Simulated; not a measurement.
**Run report: TaN$_{2}$H$_{4}$Cl$_{3}$, molecular dynamics (part 1 of 3)**

- system: TaN$_{2}$H$_{4}$Cl$_{3}$
- method: RKS PBE/def2-SVP

It belongs to a series of runs on one base structure; here: dynamics from the last frame of an earlier run. Figures and captions count atoms from 1; the log counts them from 0 in places.

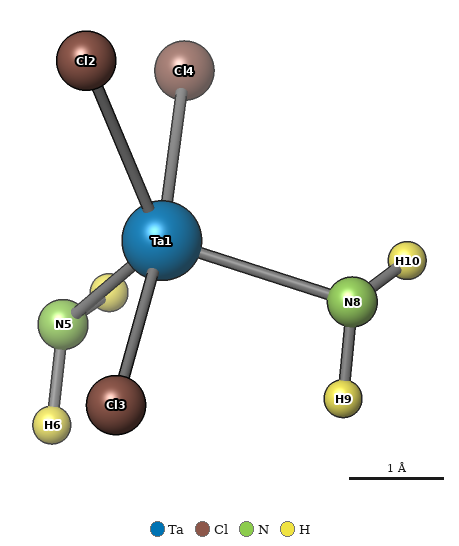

**Figure 1.** The input geometry (ball-and-stick view, seen at a tilt; atoms are numbered from 1 in the order of the input). Sticks mark near contacts.

**Key numbers**

- outcome: finished
- mean temperature over the second half: 742 K
- trajectory: 250 steps, 62.5 fs
- ensemble: nve
- temperature in the input: 300.0 K
- time step: 0.25 fs
- potential energy (last step): −42139.3777 eV
- mean-field energy (last step): −42139.3777 eV
- largest force (length of the vector) (last step): 2.804 eV/Å
- hardware: 4 threads of Arm Neoverse V1, 24 GiB of memory available, shared host
- wall time: 9 min (CPU time 34 min)
- peak memory: 0.23 GiB

So short a trajectory is not equilibrated.

**Input file**
```yaml
crystal:
  periodic: [false, false, false]
  atoms:
    - { symbol: Ta, position_ang: [0.255651, -0.016467, 0.12487] }
    - { symbol: Cl, position_ang: [2.686894, 0.031355, 0.373421] }
    - { symbol: Cl, position_ang: [-0.479145, 0.683593, 2.135798] }
    - { symbol: Cl, position_ang: [0.952174, -0.434364, -2.235856] }
    - { symbol: "N", position_ang: [-0.823402, 1.465665, -0.729145] }
    - { symbol: H, position_ang: [-1.715557, 1.870518, -0.274031] }
    - { symbol: H, position_ang: [-1.075721, 1.056935, -1.668967] }
    - { symbol: "N", position_ang: [-0.917732, -1.774723, 0.392174] }
    - { symbol: H, position_ang: [-1.808799, -1.390566, 0.772576] }
    - { symbol: H, position_ang: [-1.038889, -2.328257, -0.449506] }
basis:
  gaussian: { orbitals: def2-SVP }
hamiltonian:
  xc: pbe
md:
  timestep: 0.25
  n_steps: 250
  ensemble: nve
  temperature: 300.0
  initial_velocities: maxwell_boltzmann
  seed: 242402
```

Run as:
```bash
dft run input.yaml --threads 4 --pin off --max-ram 5120MiB --backend cpu --events-out ev --progress --plain --runs-dir out
```

**The program's output**
```
Engine: dft, aarch64-unknown-linux-gnu
Functional definition: PBE
  parameter kappa = 0.804
  parameter beta = 0.06672455060314922
  exchange = pbe_x(kappa = kappa, mu = beta*pi^2/3)
  correlation = pbe_c(beta = beta)
1465 factors; their error is unknown
mean field evaluation 1: about -42121.4459 eV, gradient 9.0e1 eV
mean field evaluation 2: about -41901.7682 eV, gradient 2.5e2 eV
mean field evaluation 4: about -42131.6018 eV, gradient 5.4e1 eV
mean field evaluation 8: about -42138.9680 eV, gradient 9.1e-1 eV
mean field evaluation 16: about -42138.8838 eV, gradient 5.9e-4 eV
mean field -42138.88379145 eV, -1548.5754165745 hartree, gradient 1.3e-5 eV, S^2 0.000000; 0 other end points of the search recorded, 0 dependent functions left out
the calculation of the forces begins
reference -42138.88385571 eV, -1548.5754189360 hartree; 41, 41 occupied and 93, 93 virtual orbitals, 1465 factors
md step     0: t =     0.00 fs  T =   300.0 K  F+E_penalty+E_count = -42138.88379145 eV  E_kin = 0.310224 eV  conserved = -42138.57356745 eV  (33 SCF iters)
these checks for a lower state are left out or cut short: starts, cluster_reference, orbital_swaps, neighbouring_geometries, increment
1465 factors; their error is unknown
mean field -42138.90058926 eV, -1548.5760338828 hartree, gradient 2.1e-5 eV, S^2 0.000000; 0 other end points of the search recorded, 0 dependent functions left out
the calculation of the forces begins
reference -42138.90065351 eV, -1548.5760362436 hartree; 41, 41 occupied and 93, 93 virtual orbitals, 1465 factors
md step     1: t =     0.25 fs  T =   316.2 K  F+E_penalty+E_count = -42138.90058926 eV  E_kin = 0.326951 eV  conserved = -42138.57363800 eV  (34 SCF iters)
[... from here on the SCF iterations and repeated set-up lines of each step are left out, up to the last step ...]
md step     2: t =     0.50 fs  T =   330.8 K  F+E_penalty+E_count = -42138.91572466 eV  E_kin = 0.342029 eV  conserved = -42138.57369528 eV  (34 SCF iters)
md step     3: t =     0.75 fs  T =   342.8 K  F+E_penalty+E_count = -42138.92827186 eV  E_kin = 0.354534 eV  conserved = -42138.57373821 eV  (35 SCF iters)
md step     4: t =     1.00 fs  T =   351.8 K  F+E_penalty+E_count = -42138.93754916 eV  E_kin = 0.363784 eV  conserved = -42138.57376560 eV  (35 SCF iters)
md step     5: t =     1.25 fs  T =   357.2 K  F+E_penalty+E_count = -42138.94314130 eV  E_kin = 0.369366 eV  conserved = -42138.57377575 eV  (35 SCF iters)
md step     6: t =     1.50 fs  T =   358.9 K  F+E_penalty+E_count = -42138.94492751 eV  E_kin = 0.371161 eV  conserved = -42138.57376627 eV  (35 SCF iters)
md step     7: t =     1.75 fs  T =   357.2 K  F+E_penalty+E_count = -42138.94311791 eV  E_kin = 0.369384 eV  conserved = -42138.57373396 eV  (35 SCF iters)
md step     8: t =     2.00 fs  T =   352.6 K  F+E_penalty+E_count = -42138.93829400 eV  E_kin = 0.364617 eV  conserved = -42138.57367706 eV  (34 SCF iters)
md step     9: t =     2.25 fs  T =   346.0 K  F+E_penalty+E_count = -42138.93143381 eV  E_kin = 0.357838 eV  conserved = -42138.57359551 eV  (34 SCF iters)
md step    10: t =     2.50 fs  T =   338.9 K  F+E_penalty+E_count = -42138.92390374 eV  E_kin = 0.350411 eV  conserved = -42138.57349278 eV  (34 SCF iters)
md step    11: t =     2.75 fs  T =   332.7 K  F+E_penalty+E_count = -42138.91739247 eV  E_kin = 0.344015 eV  conserved = -42138.57337726 eV  (35 SCF iters)
md step    12: t =     3.00 fs  T =   329.3 K  F+E_penalty+E_count = -42138.91377059 eV  E_kin = 0.340508 eV  conserved = -42138.57326239 eV  (35 SCF iters)
md step    13: t =     3.25 fs  T =   330.4 K  F+E_penalty+E_count = -42138.91487543 eV  E_kin = 0.341710 eV  conserved = -42138.57316526 eV  (35 SCF iters)
md step    14: t =     3.50 fs  T =   337.6 K  F+E_penalty+E_count = -42138.92224351 eV  E_kin = 0.349140 eV  conserved = -42138.57310369 eV  (35 SCF iters)
md step    15: t =     3.75 fs  T =   351.8 K  F+E_penalty+E_count = -42138.93683618 eV  E_kin = 0.363744 eV  conserved = -42138.57309209 eV  (35 SCF iters)
md step    16: t =     4.00 fs  T =   373.0 K  F+E_penalty+E_count = -42138.95881935 eV  E_kin = 0.385682 eV  conserved = -42138.57313779 eV  (34 SCF iters)
md step    17: t =     4.25 fs  T =   400.6 K  F+E_penalty+E_count = -42138.98745517 eV  E_kin = 0.414217 eV  conserved = -42138.57323834 eV  (33 SCF iters)
md step    18: t =     4.50 fs  T =   433.0 K  F+E_penalty+E_count = -42139.02114276 eV  E_kin = 0.447761 eV  conserved = -42138.57338160 eV  (33 SCF iters)
md step    19: t =     4.75 fs  T =   468.1 K  F+E_penalty+E_count = -42139.05760842 eV  E_kin = 0.484060 eV  conserved = -42138.57354802 eV  (34 SCF iters)
md step    20: t =     5.00 fs  T =   503.3 K  F+E_penalty+E_count = -42139.09420962 eV  E_kin = 0.520495 eV  conserved = -42138.57371467 eV  (34 SCF iters)
md step    21: t =     5.25 fs  T =   536.2 K  F+E_penalty+E_count = -42139.12829204 eV  E_kin = 0.554432 eV  conserved = -42138.57385968 eV  (34 SCF iters)
md step    22: t =     5.50 fs  T =   564.3 K  F+E_penalty+E_count = -42139.15753318 eV  E_kin = 0.583568 eV  conserved = -42138.57396564 eV  (33 SCF iters)
md step    23: t =     5.75 fs  T =   586.2 K  F+E_penalty+E_count = -42139.18021893 eV  E_kin = 0.606197 eV  conserved = -42138.57402155 eV  (34 SCF iters)
md step    24: t =     6.00 fs  T =   600.9 K  F+E_penalty+E_count = -42139.19542056 eV  E_kin = 0.621397 eV  conserved = -42138.57402315 eV  (34 SCF iters)
md step    25: t =     6.25 fs  T =   608.4 K  F+E_penalty+E_count = -42139.20306400 eV  E_kin = 0.629090 eV  conserved = -42138.57397354 eV  (34 SCF iters)
md step    26: t =     6.50 fs  T =   609.3 K  F+E_penalty+E_count = -42139.20389344 eV  E_kin = 0.630013 eV  conserved = -42138.57388014 eV  (34 SCF iters)
md step    27: t =     6.75 fs  T =   605.0 K  F+E_penalty+E_count = -42139.19935193 eV  E_kin = 0.625596 eV  conserved = -42138.57375546 eV  (34 SCF iters)
md step    28: t =     7.00 fs  T =   597.4 K  F+E_penalty+E_count = -42139.19139082 eV  E_kin = 0.617777 eV  conserved = -42138.57361432 eV  (34 SCF iters)
md step    29: t =     7.25 fs  T =   588.7 K  F+E_penalty+E_count = -42139.18223473 eV  E_kin = 0.608762 eV  conserved = -42138.57347286 eV  (34 SCF iters)
md step    30: t =     7.50 fs  T =   581.0 K  F+E_penalty+E_count = -42139.17412373 eV  E_kin = 0.600777 eV  conserved = -42138.57334654 eV  (34 SCF iters)
md step    31: t =     7.75 fs  T =   576.2 K  F+E_penalty+E_count = -42139.16906361 eV  E_kin = 0.595814 eV  conserved = -42138.57324993 eV  (34 SCF iters)
md step    32: t =     8.00 fs  T =   575.8 K  F+E_penalty+E_count = -42139.16860836 eV  E_kin = 0.595417 eV  conserved = -42138.57319169 eV  (34 SCF iters)
md step    33: t =     8.25 fs  T =   580.7 K  F+E_penalty+E_count = -42139.17371408 eV  E_kin = 0.600538 eV  conserved = -42138.57317558 eV  (33 SCF iters)
md step    34: t =     8.50 fs  T =   591.3 K  F+E_penalty+E_count = -42139.18467578 eV  E_kin = 0.611476 eV  conserved = -42138.57319949 eV  (34 SCF iters)
md step    35: t =     8.75 fs  T =   607.2 K  F+E_penalty+E_count = -42139.20115537 eV  E_kin = 0.627899 eV  conserved = -42138.57325644 eV  (33 SCF iters)
md step    36: t =     9.00 fs  T =   627.6 K  F+E_penalty+E_count = -42139.22228659 eV  E_kin = 0.648950 eV  conserved = -42138.57333611 eV  (33 SCF iters)
md step    37: t =     9.25 fs  T =   651.2 K  F+E_penalty+E_count = -42139.24683053 eV  E_kin = 0.673403 eV  conserved = -42138.57342758 eV  (33 SCF iters)
md step    38: t =     9.50 fs  T =   676.8 K  F+E_penalty+E_count = -42139.27334698 eV  E_kin = 0.699826 eV  conserved = -42138.57352095 eV  (33 SCF iters)
md step    39: t =     9.75 fs  T =   702.8 K  F+E_penalty+E_count = -42139.30035182 eV  E_kin = 0.726744 eV  conserved = -42138.57360823 eV  (33 SCF iters)
md step    40: t =    10.00 fs  T =   727.9 K  F+E_penalty+E_count = -42139.32644253 eV  E_kin = 0.752758 eV  conserved = -42138.57368465 eV  (34 SCF iters)
md step    41: t =    10.25 fs  T =   751.0 K  F+E_penalty+E_count = -42139.35038196 eV  E_kin = 0.776635 eV  conserved = -42138.57374720 eV  (34 SCF iters)
md step    42: t =    10.50 fs  T =   771.1 K  F+E_penalty+E_count = -42139.37115046 eV  E_kin = 0.797356 eV  conserved = -42138.57379491 eV  (33 SCF iters)
md step    43: t =    10.75 fs  T =   787.3 K  F+E_penalty+E_count = -42139.38797428 eV  E_kin = 0.814148 eV  conserved = -42138.57382616 eV  (34 SCF iters)
md step    44: t =    11.00 fs  T =   799.3 K  F+E_penalty+E_count = -42139.40035095 eV  E_kin = 0.826512 eV  conserved = -42138.57383934 eV  (34 SCF iters)
md step    45: t =    11.25 fs  T =   806.8 K  F+E_penalty+E_count = -42139.40807775 eV  E_kin = 0.834246 eV  conserved = -42138.57383197 eV  (33 SCF iters)
md step    46: t =    11.50 fs  T =   809.9 K  F+E_penalty+E_count = -42139.41128983 eV  E_kin = 0.837489 eV  conserved = -42138.57380113 eV  (33 SCF iters)
md step    47: t =    11.75 fs  T =   809.2 K  F+E_penalty+E_count = -42139.41050136 eV  E_kin = 0.836757 eV  conserved = -42138.57374448 eV  (33 SCF iters)
md step    48: t =    12.00 fs  T =   805.5 K  F+E_penalty+E_count = -42139.40663446 eV  E_kin = 0.832973 eV  conserved = -42138.57366194 eV  (34 SCF iters)
md step    49: t =    12.25 fs  T =   800.2 K  F+E_penalty+E_count = -42139.40101277 eV  E_kin = 0.827456 eV  conserved = -42138.57355713 eV  (33 SCF iters)
md step    50: t =    12.50 fs  T =   794.8 K  F+E_penalty+E_count = -42139.39529619 eV  E_kin = 0.821857 eV  conserved = -42138.57343878 eV  (33 SCF iters)
md step    51: t =    12.75 fs  T =   791.1 K  F+E_penalty+E_count = -42139.39133927 eV  E_kin = 0.818019 eV  conserved = -42138.57332066 eV  (34 SCF iters)
md step    52: t =    13.00 fs  T =   790.8 K  F+E_penalty+E_count = -42139.39097318 eV  E_kin = 0.817753 eV  conserved = -42138.57322034 eV  (34 SCF iters)
md step    53: t =    13.25 fs  T =   795.5 K  F+E_penalty+E_count = -42139.39573437 eV  E_kin = 0.822578 eV  conserved = -42138.57315607 eV  (33 SCF iters)
md step    54: t =    13.50 fs  T =   806.0 K  F+E_penalty+E_count = -42139.40658688 eV  E_kin = 0.833445 eV  conserved = -42138.57314235 eV  (34 SCF iters)
md step    55: t =    13.75 fs  T =   822.5 K  F+E_penalty+E_count = -42139.42370156 eV  E_kin = 0.850515 eV  conserved = -42138.57318648 eV  (32 SCF iters)
md step    56: t =    14.00 fs  T =   844.3 K  F+E_penalty+E_count = -42139.44634932 eV  E_kin = 0.873064 eV  conserved = -42138.57328576 eV  (32 SCF iters)
md step    57: t =    14.25 fs  T =   869.9 K  F+E_penalty+E_count = -42139.47294566 eV  E_kin = 0.899518 eV  conserved = -42138.57342780 eV  (32 SCF iters)
md step    58: t =    14.50 fs  T =   897.1 K  F+E_penalty+E_count = -42139.50124422 eV  E_kin = 0.927651 eV  conserved = -42138.57359277 eV  (33 SCF iters)
md step    59: t =    14.75 fs  T =   923.4 K  F+E_penalty+E_count = -42139.52864278 eV  E_kin = 0.954885 eV  conserved = -42138.57375753 eV  (33 SCF iters)
md step    60: t =    15.00 fs  T =   946.4 K  F+E_penalty+E_count = -42139.55254061 eV  E_kin = 0.978640 eV  conserved = -42138.57390030 eV  (33 SCF iters)
md step    61: t =    15.25 fs  T =   963.8 K  F+E_penalty+E_count = -42139.57068004 eV  E_kin = 0.996677 eV  conserved = -42138.57400353 eV  (32 SCF iters)
md step    62: t =    15.50 fs  T =   974.2 K  F+E_penalty+E_count = -42139.58142181 eV  E_kin = 1.007366 eV  conserved = -42138.57405617 eV  (33 SCF iters)
md step    63: t =    15.75 fs  T =   976.6 K  F+E_penalty+E_count = -42139.58392159 eV  E_kin = 1.009868 eV  conserved = -42138.57405409 eV  (33 SCF iters)
md step    64: t =    16.00 fs  T =   971.1 K  F+E_penalty+E_count = -42139.57819852 eV  E_kin = 1.004199 eV  conserved = -42138.57399957 eV  (32 SCF iters)
md step    65: t =    16.25 fs  T =   958.5 K  F+E_penalty+E_count = -42139.56510161 eV  E_kin = 0.991201 eV  conserved = -42138.57390079 eV  (33 SCF iters)
md step    66: t =    16.50 fs  T =   940.4 K  F+E_penalty+E_count = -42139.54618615 eV  E_kin = 0.972416 eV  conserved = -42138.57376993 eV  (33 SCF iters)
md step    67: t =    16.75 fs  T =   918.6 K  F+E_penalty+E_count = -42139.52352023 eV  E_kin = 0.949898 eV  conserved = -42138.57362272 eV  (32 SCF iters)
md step    68: t =    17.00 fs  T =   895.4 K  F+E_penalty+E_count = -42139.49943889 eV  E_kin = 0.925963 eV  conserved = -42138.57347595 eV  (32 SCF iters)
md step    69: t =    17.25 fs  T =   873.2 K  F+E_penalty+E_count = -42139.47627480 eV  E_kin = 0.902928 eV  conserved = -42138.57334679 eV  (32 SCF iters)
md step    70: t =    17.50 fs  T =   853.7 K  F+E_penalty+E_count = -42139.45609203 eV  E_kin = 0.882842 eV  conserved = -42138.57324954 eV  (32 SCF iters)
md step    71: t =    17.75 fs  T =   838.7 K  F+E_penalty+E_count = -42139.44046090 eV  E_kin = 0.867267 eV  conserved = -42138.57319374 eV  (33 SCF iters)
md step    72: t =    18.00 fs  T =   828.9 K  F+E_penalty+E_count = -42139.43030478 eV  E_kin = 0.857122 eV  conserved = -42138.57318269 eV  (32 SCF iters)
md step    73: t =    18.25 fs  T =   824.5 K  F+E_penalty+E_count = -42139.42584197 eV  E_kin = 0.852628 eV  conserved = -42138.57321372 eV  (32 SCF iters)
md step    74: t =    18.50 fs  T =   825.2 K  F+E_penalty+E_count = -42139.42662467 eV  E_kin = 0.853346 eV  conserved = -42138.57327865 eV  (33 SCF iters)
md step    75: t =    18.75 fs  T =   830.0 K  F+E_penalty+E_count = -42139.43166179 eV  E_kin = 0.858296 eV  conserved = -42138.57336612 eV  (32 SCF iters)
md step    76: t =    19.00 fs  T =   837.6 K  F+E_penalty+E_count = -42139.43959272 eV  E_kin = 0.866129 eV  conserved = -42138.57346405 eV  (33 SCF iters)
md step    77: t =    19.25 fs  T =   846.5 K  F+E_penalty+E_count = -42139.44887514 eV  E_kin = 0.875313 eV  conserved = -42138.57356180 eV  (32 SCF iters)
md step    78: t =    19.50 fs  T =   855.2 K  F+E_penalty+E_count = -42139.45795375 eV  E_kin = 0.884302 eV  conserved = -42138.57365136 eV  (33 SCF iters)
md step    79: t =    19.75 fs  T =   862.3 K  F+E_penalty+E_count = -42139.46539012 eV  E_kin = 0.891662 eV  conserved = -42138.57372776 eV  (32 SCF iters)
md step    80: t =    20.00 fs  T =   866.6 K  F+E_penalty+E_count = -42139.46994806 eV  E_kin = 0.896160 eV  conserved = -42138.57378843 eV  (32 SCF iters)
md step    81: t =    20.25 fs  T =   867.3 K  F+E_penalty+E_count = -42139.47064267 eV  E_kin = 0.896811 eV  conserved = -42138.57383199 eV  (32 SCF iters)
md step    82: t =    20.50 fs  T =   863.5 K  F+E_penalty+E_count = -42139.46676850 eV  E_kin = 0.892911 eV  conserved = -42138.57385739 eV  (32 SCF iters)
md step    83: t =    20.75 fs  T =   854.9 K  F+E_penalty+E_count = -42139.45792221 eV  E_kin = 0.884059 eV  conserved = -42138.57386275 eV  (32 SCF iters)
md step    84: t =    21.00 fs  T =   841.5 K  F+E_penalty+E_count = -42139.44403260 eV  E_kin = 0.870187 eV  conserved = -42138.57384577 eV  (32 SCF iters)
md step    85: t =    21.25 fs  T =   823.5 K  F+E_penalty+E_count = -42139.42539838 eV  E_kin = 0.851595 eV  conserved = -42138.57380349 eV  (33 SCF iters)
md step    86: t =    21.50 fs  T =   801.7 K  F+E_penalty+E_count = -42139.40272842 eV  E_kin = 0.828994 eV  conserved = -42138.57373408 eV  (33 SCF iters)
md step    87: t =    21.75 fs  T =   777.0 K  F+E_penalty+E_count = -42139.37716375 eV  E_kin = 0.803526 eV  conserved = -42138.57363782 eV  (32 SCF iters)
md step    88: t =    22.00 fs  T =   751.1 K  F+E_penalty+E_count = -42139.35026003 eV  E_kin = 0.776740 eV  conserved = -42138.57351983 eV  (32 SCF iters)
md step    89: t =    22.25 fs  T =   725.8 K  F+E_penalty+E_count = -42139.32390223 eV  E_kin = 0.750512 eV  conserved = -42138.57339010 eV  (32 SCF iters)
md step    90: t =    22.50 fs  T =   702.9 K  F+E_penalty+E_count = -42139.30014075 eV  E_kin = 0.726877 eV  conserved = -42138.57326386 eV  (32 SCF iters)
md step    91: t =    22.75 fs  T =   684.5 K  F+E_penalty+E_count = -42139.28095125 eV  E_kin = 0.707792 eV  conserved = -42138.57315956 eV  (32 SCF iters)
md step    92: t =    23.00 fs  T =   672.0 K  F+E_penalty+E_count = -42139.26794829 eV  E_kin = 0.694853 eV  conserved = -42138.57309542 eV  (32 SCF iters)
md step    93: t =    23.25 fs  T =   666.3 K  F+E_penalty+E_count = -42139.26210561 eV  E_kin = 0.689020 eV  conserved = -42138.57308536 eV  (31 SCF iters)
md step    94: t =    23.50 fs  T =   667.7 K  F+E_penalty+E_count = -42139.26354591 eV  E_kin = 0.690411 eV  conserved = -42138.57313500 eV  (32 SCF iters)
md step    95: t =    23.75 fs  T =   675.2 K  F+E_penalty+E_count = -42139.27145705 eV  E_kin = 0.698217 eV  conserved = -42138.57324008 eV  (33 SCF iters)
md step    96: t =    24.00 fs  T =   687.4 K  F+E_penalty+E_count = -42139.28416218 eV  E_kin = 0.710776 eV  conserved = -42138.57338634 eV  (32 SCF iters)
md step    97: t =    24.25 fs  T =   701.9 K  F+E_penalty+E_count = -42139.29933793 eV  E_kin = 0.725785 eV  conserved = -42138.57355300 eV  (32 SCF iters)
md step    98: t =    24.50 fs  T =   716.2 K  F+E_penalty+E_count = -42139.31433687 eV  E_kin = 0.740620 eV  conserved = -42138.57371695 eV  (32 SCF iters)
md step    99: t =    24.75 fs  T =   727.9 K  F+E_penalty+E_count = -42139.32655172 eV  E_kin = 0.752696 eV  conserved = -42138.57385617 eV  (32 SCF iters)
md step   100: t =    25.00 fs  T =   734.8 K  F+E_penalty+E_count = -42139.33376027 eV  E_kin = 0.759807 eV  conserved = -42138.57395345 eV  (32 SCF iters)
md step   101: t =    25.25 fs  T =   735.3 K  F+E_penalty+E_count = -42139.33439901 eV  E_kin = 0.760402 eV  conserved = -42138.57399742 eV  (33 SCF iters)
md step   102: t =    25.50 fs  T =   728.9 K  F+E_penalty+E_count = -42139.32773940 eV  E_kin = 0.753755 eV  conserved = -42138.57398453 eV  (32 SCF iters)
```
